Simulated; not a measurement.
# C monolayer: energy less the reference against strain, fitted and tested on a withheld row

System: C monolayer, 2 C in the cell. From the study “C monolayer under uniaxial strain along the armchair direction, normal to a, with the width clamped”.

Method: DFT PBEsol, scalar-relativistic, plane waves, PAW; PAW set soft_1. Settings shared by all rows: cutoff 420 eV. The width is clamped, so the contraction across the strain that a free sheet shows is left out. The starting cell was built on a prototype and not taken from a measurement. The PAW files were made for PBE; the program adapts parts of them to the functional of the run, but their partial waves stay those of PBE, an approximation that was not tested in this session. Only the zone centre was solved, so an instability at another wavevector cannot show here.

Energies are extrapolated to zero smearing, and E0 is that at rest; the cell is clamped and the atoms are relaxed.

Computed values, one withheld:

```
strain (%)  energy less the reference (meV/atom)
        -3                                 27.34
        -2                                 11.93
        -1                                  2.93
         0                                  0.00
         1                                     ?
         2                                 11.16
         3                                 24.71
         4                                 43.24
         5                                 66.46
```

**Question.** Fit the rows given and predict the energy less the reference at strain = 1 %.

**Law.** Counted from rest, the energy starts with the square of the strain, and a cubic term holds the first anharmonic part. In symbols, E = c2 x² + c3 x³, x in %, with energy less the reference in meV/atom.

**Fit.** Least squares on 7 rows gives c2 = 2.8927 and c3 = -0.047136.

| strain (%) | computed | fit | computed − fit |
| --- | --- | --- | --- |
| -3 | 27.34 | 27.307 | 0.033 |
| -2 | 11.93 | 11.948 | -0.018 |
| -1 | 2.93 | 2.940 | -0.010 |
| 2 | 11.16 | 11.194 | -0.034 |
| 3 | 24.71 | 24.762 | -0.052 |
| 4 | 43.24 | 43.266 | -0.026 |
| 5 | 66.46 | 66.425 | 0.034 |

The cubic term is negative, so stretching costs less than compression of the same size.

**Prediction.** At strain = 1 % the law predicts 2.846 meV/atom. The computed value is 2.84 meV/atom, within one unit of its last digit of the prediction. The row lies between fitted rows, so this is an interpolation. The miss is of the size of the rounding of the printed values.

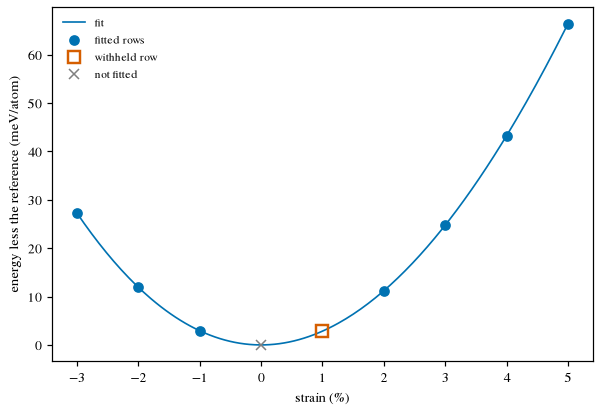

The rows, the fitted law and the withheld row.

Measured cost of this study's runs, whether or not they are used above (PBEsol, C, 2 atoms, cutoff 420 eV), all on 4 threads of Arm Neoverse V1, shared host:

| run | k-mesh | runs | wall time |
| --- | --- | --- | --- |
| cell relaxation | 21×21×1 | 1 | 5.5 s |
| cell relaxation | 24×24×1 | 1 | 5.1 s |
| DFPT phonons | 24×24×1 | 9 | 13 to 19 s each |
| relaxation of atoms | 24×24×1 | 8 | 13 to 17 s each |

[Logs are printed without paths, hosts, clocks, repeated set-up lines and the standing remarks that a program may print on its own settings, such as how far it seeks lower states.]

[Hosts, paths, dates, database ids (printed as entryN), source tags and the programs' standing remarks are cut or masked in the printed files.]
